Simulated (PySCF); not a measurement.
```xyz
18

O     0.7812   -0.0890    2.5046
C     1.0277   -0.0590    1.3452
C     2.2901    0.3999    0.6118
C     1.5404   -0.0496   -0.6758
C     0.3147   -0.5223    0.1240
C    -1.0293    0.0752   -0.2282
C    -2.2117   -0.4872    0.4948
C    -2.0523   -0.7220   -0.9629
F    -1.7686   -1.9444   -1.5206
H     3.1251   -0.1694    0.9729
H     2.4505    1.4506    0.6187
H     1.3559    0.6620   -1.4434
H     2.0081   -0.9453   -1.2029
H     0.3021   -1.6202    0.1370
H    -0.9732    1.1087   -0.4832
H    -2.9796    0.1766    0.8498
H    -1.9946   -1.2243    1.2545
H    -2.7514   -0.2593   -1.5939
```

Geometry: GFN2-xTB, MD frame at 250 fs, 200 K.

Theory: PySCF 2.14.0, PBE0/pcSseg-1, SCF density, gas phase, non-relativistic.

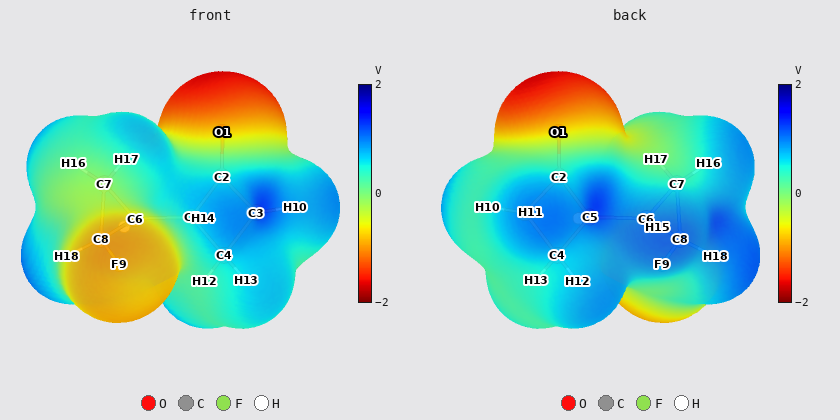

C$_{7}$H$_{9}$FO. The molecular electrostatic potential painted on the density surface at 0.002 e/bohr³, seen from the front and from behind; red is negative and blue positive.

Question: Describe the electrostatic potential map.

Answer: The most negative region (about −1.6 V) lies over O1, the most positive (about +1.2 V) over the C atoms. O1 is a likely acceptor of a hydrogen bond.

The PBE0/pcSseg-1 NMR shielding run behind this (18 atoms in its input) took 31 s on one thread of Arm Neoverse V2, with a peak memory of 0.87 GiB. The host was shared, so the time is rough.
